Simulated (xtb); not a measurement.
# GFN2-xTB run of C3H4AlCl (SMILES Cl[CH2][Al]1[CH]=[CH]1)

We compute a geometry optimisation of C3H4AlCl. 

Program for the calculation: xtb 6.7.1.

2 further runs of the same task are left out: 2 set aside as unsound or not needed.

## 1. Starting point

C3H4AlCl: 9 atoms, total charge 0, spin state singlet. As SMILES, `Cl[CH2][Al]1[CH]=[CH]1`. The shape comes from a force field and isn't a relaxed structure. The run starts from this shape.

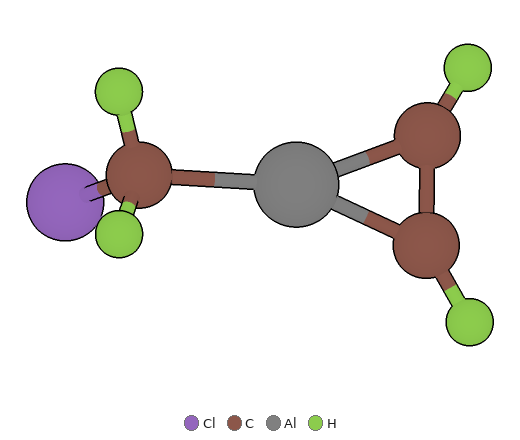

Viewed from a chosen angle; chlorine purple, carbon brown, aluminium grey, hydrogen green.

## 2. A structure relaxation at GFN2-xTB

Contents of .CHRG:

```
0
```

Contents of .UHF:

```
0
```

Contents of geom.xyz:

```xyz
9

Cl    -1.38520     1.95300     1.49040
C      0.10640     1.11450     1.43660
Al     0.07460    -0.14660    -0.11290
C     -0.19410    -1.67670    -0.99220
C      0.29460    -0.67310    -1.84860
H      0.94470     1.85440     1.31940
H      0.26560     0.55320     2.38650
H     -0.62990    -2.67480    -0.91410
H      0.61170    -0.35020    -2.78230
```

Command:

```sh
xtb -o --json -- geom.xyz | tee geom.out
```

The program printed:

```text
* xtb version 6.7.1
   ID    Z sym.   atoms
    1   17 Cl     1
    2    6 C      2, 4, 5
    3   13 Al     3
    4    1 H      6-9

           -------------------------------------------------
          |                Calculation Setup                |
           -------------------------------------------------

          program call               : xtb -o --json -- geom.xyz
          coordinate file            : geom.xyz
          omp threads                :                     1

           -------------------------------------------------
          |                 G F N 2 - x T B                 |
           -------------------------------------------------

      * Hamiltonian:
        H0-scaling (s, p, d)           1.850000    2.230000    2.230000
        zeta-weighting                 0.500000
      * Dispersion:
        s8                             2.700000
        a1                             0.520000
        a2                             5.000000
        s9                             5.000000
      * Repulsion:
        kExp                           1.500000    1.000000
        rExp                           1.000000
      * Coulomb:
        alpha                          2.000000
        third order                    shell-resolved
        anisotropic                    true
        a3                             3.000000
        a5                             4.000000
        cn-shift                       1.200000
        cn-exp                         4.000000
        max-rad                        5.000000

          ...................................................
          :                      SETUP                      :
          :.................................................:
          :  # basis functions                  36          :
          :  # atomic orbitals                  34          :
          :  # shells                           16          :
          :  # electrons                        26          :
          :  max. iterations                   250          :
          :  Hamiltonian                  GFN2-xTB          :
          :  restarted?                      false          :
          :  GBSA solvation                  false          :
          :  PC potential                    false          :
          :  electronic temp.          300.0000000     K    :
          :  accuracy                    1.0000000          :
          :  -> integral cutoff          0.2500000E+02      :
          :  -> integral neglect         0.1000000E-07      :
          :  -> SCF convergence          0.1000000E-05 Eh   :
          :  -> wf. convergence          0.1000000E-03 e    :
          :  Broyden damping             0.4000000          :
          :  net charge                          0          :
          :  unpaired electrons                  0          :
          ...................................................

 iter      E             dE          RMSdq      gap      omega  full diag
   1    -13.9941131 -0.139941E+02  0.173E+01    2.20       0.0  T
   2    -14.0225935 -0.284804E-01  0.943E+00    2.02       1.0  T
   3    -13.9239004  0.986931E-01  0.496E+00    1.20       1.0  T
[... 14 lines of this table left out ...]
  18    -14.0402679 -0.852255E-09  0.731E-05    1.60     455.7  T

   *** convergence criteria satisfied after 18 iterations ***

         #    Occupation            Energy/Eh            Energy/eV
      -------------------------------------------------------------
         1        2.0000           -1.0554221             -28.7195
       ...           ...                  ...                  ...
         7        2.0000           -0.4938679             -13.4388
         8        2.0000           -0.4728690             -12.8674
         9        2.0000           -0.4282828             -11.6542
[... 8 lines of this table left out ...]
        18                         -0.1226083              -3.3363
       ...                                ...                  ...
        34                          1.4215621              38.6827
      -------------------------------------------------------------
                  HL-Gap            0.0589026 Eh            1.6028 eV
             Fermi-level           -0.2821014 Eh           -7.6764 eV

 SCC (total)                   0 d,  0 h,  0 min,  0.005 sec
 SCC setup                      ...        0 min,  0.000 sec (  1.094%)
 Dispersion                     ...        0 min,  0.000 sec (  0.586%)
 classical contributions        ...        0 min,  0.000 sec (  0.224%)
 integral evaluation            ...        0 min,  0.001 sec ( 12.393%)
 iterations                     ...        0 min,  0.003 sec ( 63.553%)
 molecular gradient             ...        0 min,  0.001 sec ( 21.094%)
 printout                       ...        0 min,  0.000 sec (  0.906%)

[... 3 lines left out ...]
         :: total energy             -13.865125630008 Eh    ::
[... 39 lines left out ...]
          :   energy convergence         0.5000000E-05 Eh   :
          :   grad. convergence          0.1000000E-02 Eh/α :
[... 26 lines left out ...]
 * total energy  :   -13.8651256 Eh     change       -0.1467626E-10 Eh
[... 16 lines left out ...]
 * total energy  :   -13.8910999 Eh     change       -0.2597425E-01 Eh
[... 16 lines left out ...]
 * total energy  :   -13.9065086 Eh     change       -0.1540872E-01 Eh
[... 16 lines left out ...]
 * total energy  :   -13.9110360 Eh     change       -0.4527392E-02 Eh
[... 16 lines left out ...]
 * total energy  :   -13.9139946 Eh     change       -0.2958621E-02 Eh
[... 16 lines left out ...]
 * total energy  :   -13.9170107 Eh     change       -0.3016092E-02 Eh
[... 16 lines left out ...]
 * total energy  :   -13.9198038 Eh     change       -0.2793081E-02 Eh
[... 16 lines left out ...]
 * total energy  :   -13.9215867 Eh     change       -0.1782960E-02 Eh
[... 16 lines left out ...]
 * total energy  :   -13.9223436 Eh     change       -0.7568971E-03 Eh
[... 16 lines left out ...]
 * total energy  :   -13.9225950 Eh     change       -0.2513450E-03 Eh
[... 16 lines left out ...]
 * total energy  :   -13.9228631 Eh     change       -0.2680993E-03 Eh
[... 16 lines left out ...]
 * total energy  :   -13.9230311 Eh     change       -0.1680267E-03 Eh
[... 16 lines left out ...]
 * total energy  :   -13.9231343 Eh     change       -0.1031941E-03 Eh
[... 16 lines left out ...]
 * total energy  :   -13.9232411 Eh     change       -0.1068013E-03 Eh
[... 16 lines left out ...]
 * total energy  :   -13.9233129 Eh     change       -0.7180619E-04 Eh
[... 16 lines left out ...]
 * total energy  :   -13.9233642 Eh     change       -0.5131988E-04 Eh
[... 16 lines left out ...]
 * total energy  :   -13.9233958 Eh     change       -0.3155187E-04 Eh
[... 16 lines left out ...]
 * total energy  :   -13.9234181 Eh     change       -0.2228297E-04 Eh
[... 16 lines left out ...]
 * total energy  :   -13.9234420 Eh     change       -0.2397490E-04 Eh
[... 16 lines left out ...]
 * total energy  :   -13.9234679 Eh     change       -0.2587079E-04 Eh
[... 27 lines left out ...]
 * total energy  :   -13.9234868 Eh     change       -0.1886732E-04 Eh
[... 16 lines left out ...]
 * total energy  :   -13.9235006 Eh     change       -0.1381565E-04 Eh
[... 16 lines left out ...]
 * total energy  :   -13.9235179 Eh     change       -0.1729042E-04 Eh
[... 16 lines left out ...]
 * total energy  :   -13.9235237 Eh     change       -0.5810967E-05 Eh
[... 16 lines left out ...]
 * total energy  :   -13.9235272 Eh     change       -0.3536786E-05 Eh
[... 4 lines left out ...]
   *** GEOMETRY OPTIMIZATION CONVERGED AFTER 25 ITERATIONS ***
[... 2 lines left out ...]
 total energy gain   :        -0.0584016 Eh      -36.6476 kcal/mol
[... 15 lines left out ...]
 final structure:
[... 39 lines left out ...]
          |                Final Singlepoint                |
[... 18 lines left out ...]
          :  -> SCF convergence          0.1000000E-05 Eh   :
          :  -> wf. convergence          0.1000000E-03 e    :
[... 10 lines left out ...]
   *** convergence criteria satisfied after 3 iterations ***
[... 16 lines left out ...]
 SCC (total)                   0 d,  0 h,  0 min,  0.002 sec
 SCC setup                      ...        0 min,  0.000 sec (  1.289%)
 Dispersion                     ...        0 min,  0.000 sec (  0.520%)
 classical contributions        ...        0 min,  0.000 sec (  0.240%)
 integral evaluation            ...        0 min,  0.001 sec ( 23.657%)
 iterations                     ...        0 min,  0.001 sec ( 28.729%)
 molecular gradient             ...        0 min,  0.001 sec ( 43.899%)
 printout                       ...        0 min,  0.000 sec (  1.399%)

         :::::::::::::::::::::::::::::::::::::::::::::::::::::
         ::                     SUMMARY                     ::
         :::::::::::::::::::::::::::::::::::::::::::::::::::::
         :: total energy             -13.923527229985 Eh    ::
         :: gradient norm              0.000356620716 Eh/a0 ::
         :: HOMO-LUMO gap              1.862379322374 eV    ::
         ::.................................................::
         :: SCC energy               -14.065010288430 Eh    ::
         :: -> isotropic ES            0.032908536645 Eh    ::
         :: -> anisotropic ES          0.001246415905 Eh    ::
         :: -> anisotropic XC          0.006231870469 Eh    ::
         :: -> dispersion             -0.005036016831 Eh    ::
         :: repulsion energy           0.141483058445 Eh    ::
         :: add. restraining           0.000000000000 Eh    ::
         :: total charge              -0.000000000000 e     ::
         :::::::::::::::::::::::::::::::::::::::::::::::::::::

           -------------------------------------------------
          |                Property Printout                |
           -------------------------------------------------

    * Orbital Energies and Occupations

         #    Occupation            Energy/Eh            Energy/eV
      -------------------------------------------------------------
         1        2.0000           -1.0805019             -29.4020
         2        2.0000           -0.6137468             -16.7009
         3        2.0000           -0.5617991             -15.2873
[... 20 lines of this table left out ...]
        24                          0.0063056               0.1716
       ...                                ...                  ...
        34                          1.2862143              34.9997
      -------------------------------------------------------------
                  HL-Gap            0.0684412 Eh            1.8624 eV
             Fermi-level           -0.2827581 Eh           -7.6942 eV

     #   Z          covCN         q      C6AA      α(0)
     1  17 Cl       1.634    -0.031   100.170    15.312
     2   6 C        3.558    -0.095    23.311     7.044
     3  13 Al       3.276     0.245    96.152    19.982
[... 5 lines of this table left out ...]
     9   1 H        0.924    -0.002     3.092     2.750

 Mol. C6AA /au·bohr⁶  :       1748.627371
 Mol. C8AA /au·bohr⁸  :      70759.630468
 Mol. α(0) /au        :         70.597386

Wiberg/Mayer (AO) data.
largest (>0.10) Wiberg bond orders for each atom

 ---------------------------------------------------------------------------
     #   Z sym  total        # sym  WBO       # sym  WBO       # sym  WBO
 ---------------------------------------------------------------------------
     1  17 Cl   1.478 --     2 C    0.851     3 Al   0.575
     2   6 C    3.698 --     6 H    0.936     7 H    0.936     3 Al   0.878
                             1 Cl   0.851
     3  13 Al   3.719 --     5 C    1.054     4 C    1.053     2 C    0.878
                             1 Cl   0.575
     4   6 C    3.887 --     5 C    1.799     3 Al   1.053     8 H    0.948
     5   6 C    3.888 --     4 C    1.799     3 Al   1.054     9 H    0.948
     6   1 H    0.992 --     2 C    0.936
     7   1 H    0.992 --     2 C    0.936
     8   1 H    1.000 --     4 C    0.948
     9   1 H    1.000 --     5 C    0.948
 ---------------------------------------------------------------------------

Topologies differ in total number of bonds
Writing topology from bond orders to xtbtopo.mol

molecular dipole:
                 x           y           z       tot (Debye)
 q only:        0.360       0.786       1.096
   full:        0.161       0.738       0.984       3.153
molecular quadrupole (traceless):
                xx          xy          yy          xz          yz          zz
 q only:        0.614       0.760      -0.337       0.989      -0.758      -0.277
  q+dip:       -4.120       1.797       0.912       1.583       3.083       3.208
   full:        0.668       0.291      -0.708       0.693       0.939       0.040

           -------------------------------------------------
          |                Geometry Summary                 |
           -------------------------------------------------

      molecular mass/u    :      102.4984468
   center of mass at/Å    :       -0.3874302       0.3177436       0.3068650
  moments of inertia/u·Å² :        0.5870434E+02   0.2695734E+03   0.2950137E+03
rotational constants/cm⁻¹ :        0.2871616E+00   0.6253449E-01   0.5714187E-01

 * 7 selected distances

     #   Z          #   Z                                           value/Å
     3  13 Al       4   6 C                                       1.9170719 (max)
     3  13 Al       5   6 C                                       1.9169569
     4   6 C        5   6 C                                       1.3928167
     2   6 C        6   1 H                                       1.0938586
     2   6 C        7   1 H                                       1.0939010
     4   6 C        8   1 H                                       1.0932008
     5   6 C        9   1 H                                       1.0931413 (min)

 * 3 distinct bonds (by element types)

   Z      Z             #   av. dist./Å        max./Å        min./Å
   1 H    6 C           4     1.0935254     1.0939010     1.0931413
   6 C    6 C           1     1.3928167     1.3928167     1.3928167
   6 C   13 Al          2     1.9170144     1.9170719     1.9169569

optimized geometry written to: xtbopt.xyz

           -------------------------------------------------
          | TOTAL ENERGY              -13.923527229985 Eh   |
          | GRADIENT NORM               0.000356620716 Eh/α |
          | HOMO-LUMO GAP               1.862379322374 eV   |
           -------------------------------------------------

------------------------------------------------------------------------
------------------------------------------------------------------------
 total:
 * wall-time:     0 d,  0 h,  0 min,  0.097 sec
 *  cpu-time:     0 d,  0 h,  0 min,  0.097 sec
 * ratio c/w:     1.000 speedup
 SCF:
 * wall-time:     0 d,  0 h,  0 min,  0.005 sec
 *  cpu-time:     0 d,  0 h,  0 min,  0.005 sec
 * ratio c/w:     1.000 speedup
 ANC optimizer:
 * wall-time:     0 d,  0 h,  0 min,  0.086 sec
 *  cpu-time:     0 d,  0 h,  0 min,  0.086 sec
 * ratio c/w:     1.000 speedup
```

Standard error:

```text
normal termination of xtb
```

It also wrote xtbopt.xyz:

```text
9
 energy: -13.923527229985 gnorm: 0.000356620716 xtb: 6.7.1
Cl          -1.27897582439706        1.27411037297680        1.30177407625271
C            0.55541153481107        1.13502467208871        1.59359470370662
Al           0.06873248030695       -0.00710425553266        0.00493330225665
C           -0.25344637512127       -1.61643730720692       -0.98572911741616
C           -0.07756779834755       -0.52626892730831       -1.83457405341493
H            0.94350343769136        2.15667060388600        1.54721860199716
H            0.66648738845073        0.77081776983218        2.61908710544705
H           -0.43147678000570       -2.63574812760571       -1.33843057304992
H           -0.10426806338865       -0.59736480113027       -2.92507404577982
```

Run time: 0.12 s. Hardware: 1 thread of AMD EPYC 9R45 (Zen 5), shared host.

The path in brief:

| step | energy from the first frame kept (eV) |
| --- | --- |
| 0 | 0.0000 |
| 1 | -0.7068 |
| 2 | -1.1261 |
| 3 | -1.2493 |
| 4 | -1.3298 |
| 5 | -1.4119 |
| 6 | -1.4879 |
| 7 | -1.5364 |
| 8 | -1.5570 |
| 9 | -1.5638 |
| 10 | -1.5711 |
| 11 | -1.5757 |
| 12 | -1.5785 |
| 13 | -1.5814 |
| 14 | -1.5834 |
| 15 | -1.5848 |
| 16 | -1.5856 |
| 17 | -1.5862 |
| 18 | -1.5869 |
| 19 | -1.5876 |
| 20 | -1.5881 |
| 21 | -1.5885 |
| 22 | -1.5889 |
| 23 | -1.5891 |
| 24 | -1.5892 |

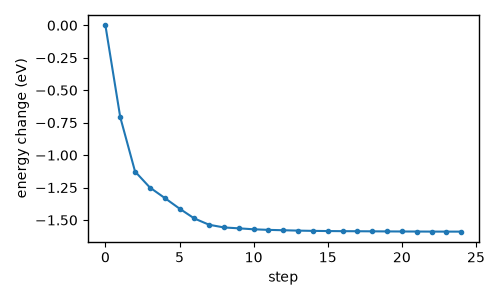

Energy along the run.

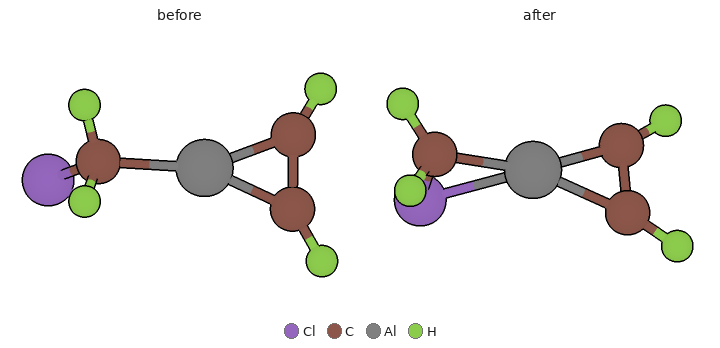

Before and after, at one scale.

After the run. Bond lengths: Cl1–C2 1.863 Å, Cl1–Al3 2.267 Å, C2–Al3 2.016 Å, Al3–C4 1.917 Å, Al3–C5 1.917 Å, C4–C5 1.393 Å, C2–H6 1.094 Å, C2–H7 1.094 Å, C4–H8 1.093 Å, C5–H9 1.093 Å. Some angles: Cl1–C2–Al3 71.4°, C2–Cl1–Al3 57.5°, Cl1–Al3–C2 51.1°, Cl1–Al3–C4 132.1°, Cl1–Al3–C5 131.0°, C2–Al3–C4 157.4°, C2–Al3–C5 158.1°, C4–Al3–C5 42.6°, Al3–C4–C5 68.7°, Al3–C5–C4 68.7°.

## 3. Results

Level: GFN2-xTB.

| quantity | value |
| --- | --- |
| total energy at the end | -13.92353 Eh |
| dipole moment | 3.15 D |
| HOMO energy | -8.63 eV |
| LUMO energy | -6.76 eV |
| HOMO–LUMO gap | 1.86 eV |
| dispersion energy | -13.22 kJ/mol |
| mean polarisability (D4 model) | 70.6 bohr³ |

At the final geometry: Bond lengths: Cl1–C2 1.863 Å, Cl1–Al3 2.267 Å, C2–Al3 2.016 Å, Al3–C4 1.917 Å, Al3–C5 1.917 Å, C4–C5 1.393 Å, C2–H6 1.094 Å, C2–H7 1.094 Å, C4–H8 1.093 Å, C5–H9 1.093 Å. Some angles: Cl1–C2–Al3 71.4°, C2–Cl1–Al3 57.5°, Cl1–Al3–C2 51.1°, Cl1–Al3–C4 132.1°, Cl1–Al3–C5 131.0°, C2–Al3–C4 157.4°, C2–Al3–C5 158.1°, C4–Al3–C5 42.6°, Al3–C4–C5 68.7°, Al3–C5–C4 68.7°. The optimisation took 25 steps and changed the energy by -1.589 eV. Mulliken charges run from -0.14 on C4 to +0.25 on Al3.
